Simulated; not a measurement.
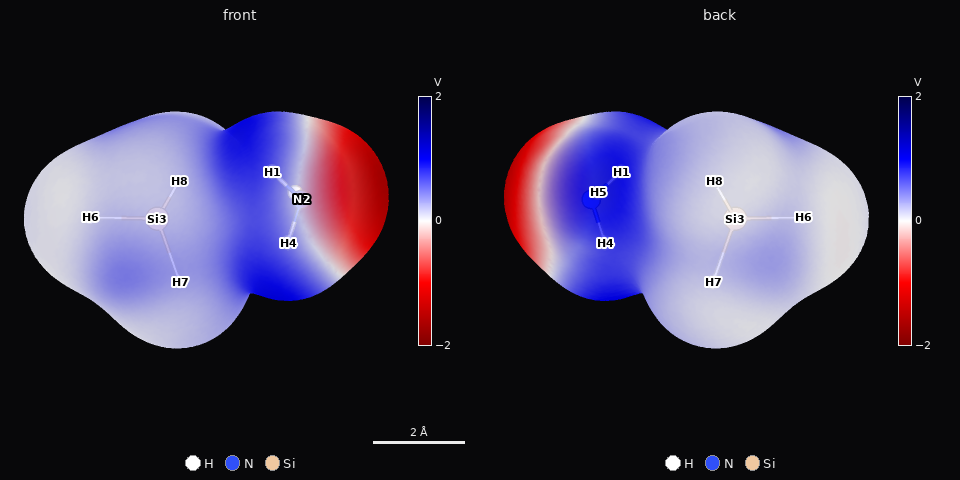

Figure. NH₃···H₃Si (doublet). The electrostatic potential painted on the density surface at 0.001 e/bohr³, seen from the front and from behind; red is negative and blue positive.

Computed with UKS r2SCAN/def2-SVP.

```xyz
8

H    -1.4601   -0.6315   -0.9274
N    -0.7201   -0.7462   -1.6207
Si    0.3000    0.6140    1.2405
H    -0.3329    0.1824   -1.7866
H     0.0148   -1.2963   -1.1764
H     0.2397    1.3423    2.5446
H     1.1957    1.3270    0.2809
H     0.7629   -0.7917    1.4451
```

Question: Describe the electrostatic potential map.

Answer: The most negative region (about −1.6 V, or −37 kcal/mol for a unit charge) lies over N2, the most positive (about +1.1 V, or +25 kcal/mol for a unit charge) over H1, H4 and H5. N2 is a likely acceptor of a hydrogen bond.

Timing: the r2SCAN/def2-SVP relaxation behind this (8 atoms in its input) needed 25 s of wall time on 2 threads of AMD EPYC 7R43 (Zen 3), with a peak memory of 0.17 GiB. The host was shared with other jobs. The program was a development build.
